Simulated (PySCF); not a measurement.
NMR shielding calculation, with input and output: C₆H₈OSi

C₆H₈OSi, SMILES O[SiH2]c1ccccc1, computed with common gauge origin X3LYP/pcSseg-1 NMR shielding, non-relativistic, gas phase (PySCF 2.14.0).

Some settings of this run were made unusual or wrong on purpose. The geometry comes from this level: GFN2-xTB.

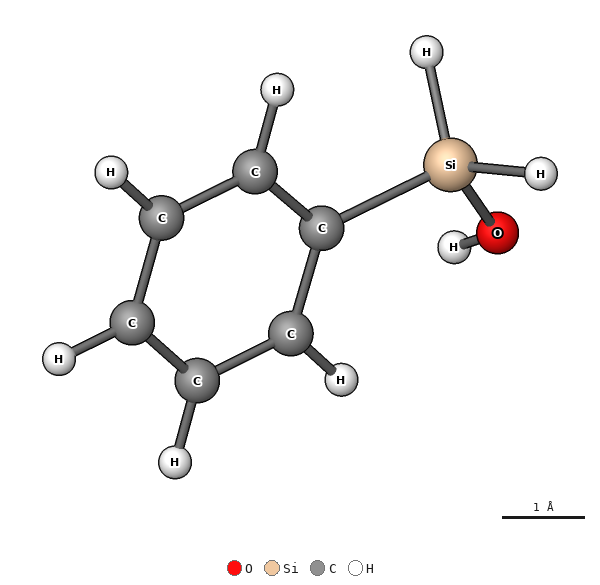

Figure 1. The structure as given in the input (ball-and-stick view, seen at a tilt). Bond lengths as drawn: C–C 1.38 to 1.39 Å, C–H 1.08 Å, C–Si 1.89 Å, H–O 0.95 Å, H–Si 1.46 to 1.47 Å and O–Si 1.63 Å.

Input file:
```
{"job": {"kind": "nmr", "xc": "X3LYP", "basis": "pcSseg-1", "pop": false, "gauge": [2, 0, 0], "scf": {"max_cycle": 93}}, "charge": 0, "multiplicity": 1}
O      2.851045    -1.249910    -0.757245
Si     2.269071    -0.204009     0.345286
C      0.402006     0.026370     0.161734
C     -0.366915    -0.859086    -0.588801
C     -1.736030    -0.701283    -0.708694
C     -2.369175     0.351454    -0.070939
C     -1.623814     1.240716     0.685637
C     -0.255395     1.076796     0.796484
H      2.713141    -1.126113    -1.692248
H      2.913290     1.106264     0.199091
H      2.620174    -0.879408     1.588106
H      0.116511    -1.689848    -1.085128
H     -2.310544    -1.400419    -1.299683
H     -3.438345     0.478392    -0.161655
H     -2.112412     2.062392     1.190116
H      0.319793     1.776638     1.386528
```

The first line tells a small driver script what to run in PySCF; the rest is the geometry in Å.

Run on 1 CPU thread, shared host.

Launched with:
```bash
OMP_NUM_THREADS=1 python <driver script> task.json out
```

What the program printed:
```
final grid: 133360 points
cycle   1  E = -597.8750387305  dE =  1.262e+00  |g| = 8.279e-01  |ddm| = 3.950e+00
cycle   2  E = -597.6980404540  dE =  1.770e-01  |g| = 1.276e+00  |ddm| = 2.071e+00
cycle   3  E = -598.0041035911  dE = -3.061e-01  |g| = 1.212e-01  |ddm| = 1.441e+00
cycle   4  E = -598.0067991393  dE = -2.696e-03  |g| = 5.191e-02  |ddm| = 1.677e-01
cycle   5  E = -598.0074284433  dE = -6.293e-04  |g| = 1.579e-02  |ddm| = 6.576e-02
cycle   6  E = -598.0074829321  dE = -5.449e-05  |g| = 7.004e-03  |ddm| = 2.084e-02
cycle   7  E = -598.0074967824  dE = -1.385e-05  |g| = 6.772e-04  |ddm| = 7.472e-03
cycle   8  E = -598.0074968672  dE = -8.484e-08  |g| = 3.546e-04  |ddm| = 9.525e-04
cycle   9  E = -598.0074968964  dE = -2.915e-08  |g| = 8.506e-05  |ddm| = 3.702e-04
cycle  10  E = -598.0074968980  dE = -1.624e-09  |g| = 3.728e-05  |ddm| = 1.188e-04
cycle  11  E = -598.0074968983  dE = -3.395e-10  |g| = 1.287e-05  |ddm| = 4.317e-05
converged SCF energy = -598.0074968983

GIAO shielding tensors (ppm)
atom      isotropic    diamagn.    paramagn.     s11        s22        s33       span
  0 O      296.578     478.803    -182.225    259.700    276.996    353.038     93.338
  1 Si     400.038    1045.793    -645.755    363.856    373.165    463.094     99.238
  2 C      104.739     545.200    -440.461    -22.670     79.435    257.452    280.122
  3 C       86.041     459.886    -373.845    -47.388     82.582    222.929    270.317
  4 C       43.558     308.626    -265.068    -57.878     15.509    173.043    230.921
  5 C       19.301     233.110    -213.809    -58.758    -33.066    149.728    208.486
  6 C       42.707     305.378    -262.671    -58.513     14.294    172.341    230.854
  7 C       84.702     455.280    -370.579    -44.897     79.941    219.060    263.958
  8 H       34.517      41.949      -7.432     12.285     23.085     68.181     55.897
  9 H       47.025     115.763     -68.737     35.501     42.430     63.145     27.644
 10 H       27.238      69.302     -42.064      9.194     23.732     48.788     39.595
 11 H       44.856     118.772     -73.916      5.683     44.186     84.699     79.016
 12 H       -3.254    -138.282     135.028    -49.087    -12.302     51.626    100.713
 13 H      -27.339    -268.527     241.187    -75.995    -40.816     34.793    110.789
 14 H       -4.215    -143.669     139.454    -49.388    -13.387     50.130     99.518
 15 H       43.683     113.166     -69.483      7.106     43.122     80.819     73.713
```

What the run reported:

| quantity | value |
| --- | --- |
| outcome | converged |
| total energy | −598.007497 hartree |
| HOMO | −7.23 eV |
| LUMO | −0.69 eV |
| dipole moment | 1.77 D |
| isotropic shielding, O | 296.6 ppm |
| isotropic shielding, Si | 400.0 ppm |
| isotropic shielding, C | 19.3 to 104.7 ppm |
| isotropic shielding, H | −27.3 to 47.0 ppm |
| wall time | 15 s |
| peak memory | 0.84 GiB |

Diagnosis:

Some settings of this run were drawn to be unusual or wrong; see gauge = [2, 0, 0]. It converged; results that depend on the unusual settings are not reference values.

Hardware: one thread of Arm Neoverse V1. The machine was shared with other jobs.
